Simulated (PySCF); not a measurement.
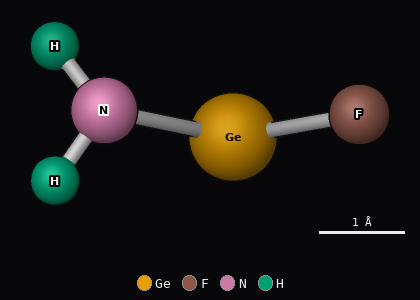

*The structure as given in the input (ball-and-stick view, seen at a tilt). Sticks mark near contacts.*

**GeNH₂F: EPR calculation**

GeNH₂F, multiplicity 3, SMILES [NH2][Ge][F], computed with UKS B3LYP, IGLO-III on F N, def2-TZVP-core on Ge, pcH-1 on H, non-relativistic, mean-field spin-orbit, GIAO (PySCF 2.14.0).

## The input
```
{"job": {"kind": "epr"}, "charge": 0, "multiplicity": 3}
Ge    -0.862310     0.733927     0.200827
F     -0.778398     1.068773     1.925594
N      0.460982    -0.457906    -0.364896
H      1.114353    -0.053137    -1.035777
H      0.090322    -1.328481    -0.746452
```

The first line tells a small driver script what to run in PySCF; the rest is the geometry in Å.

Run on 1 CPU thread, shared host.

Launch command:
```bash
OMP_NUM_THREADS=1 python <driver script> task.json out
```

## What the program printed
```
UKS, coarse grid
  cycle   1  E = -2232.74743405  |g| = 1.40e+00
  cycle   2  E = -2232.19738681  |g| = 1.58e+00
  cycle   3  E = -2232.75583937  |g| = 6.78e-01
  cycle   4  E = -2232.88908517  |g| = 1.61e-01
  cycle   5  E = -2232.89146970  |g| = 8.26e-02
  cycle   6  E = -2232.89362072  |g| = 3.64e-02
  cycle   7  E = -2232.89418481  |g| = 5.99e-03
  cycle   8  E = -2232.89419900  |g| = 1.27e-03
  cycle   9  E = -2232.89420029  |g| = 6.11e-04
UKS, final grid
  cycle   1  E = -2232.89422648  |g| = 9.21e-04
  cycle   2  E = -2232.89422540  |g| = 2.02e-03
  cycle   3  E = -2232.89422680  |g| = 7.44e-05
  cycle   4  E = -2232.89422681  |g| = 1.11e-04
  cycle   5  E = -2232.89422681  |g| = 2.47e-05
E = -2232.89422681 Eh   <S^2> = 2.0059 (exact 2.0000)
g shifts (ppm)      1          2          3
  rmc          -205       -205       -205
  gc             47         27         -0
  oz_so      -18954      -9979       -130
  total      -19112     -10157       -336
hyperfine (MHz)  atom isotope    a_iso     a_fc   dipolar eigenvalues
    0  73Ge    -236.94    -241.14    -36.94      7.55     29.39
    1   19F     168.53     163.03   -165.23      7.71    157.52
    2   14N       5.78       5.80    -10.76     -9.64     20.40
    3    1H       6.29       6.31    -13.42     -2.70     16.12
    4    1H       6.06       6.08    -13.41     -2.71     16.12
zero-field splitting (cm-1)  D = -5.0898  E = -1.0888  (spin-spin -0.1347, spin-orbit -5.1905)
```

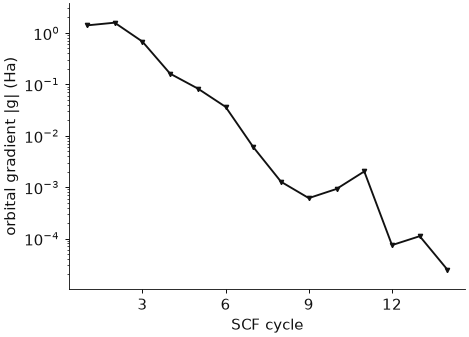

*Convergence of the self-consistent field: orbital gradient |g| against the SCF cycle.*

All cycles printed in the log are drawn one after another.

## Results in brief

```csv
quantity,value
outcome,converged
total energy,−2232.894227 hartree
⟨S²⟩,2.006
isotropic g,1.9925
wall time,45 s
peak memory,0.7 GiB
```

Hardware: one thread of Arm Neoverse V2. The machine was shared with other jobs.
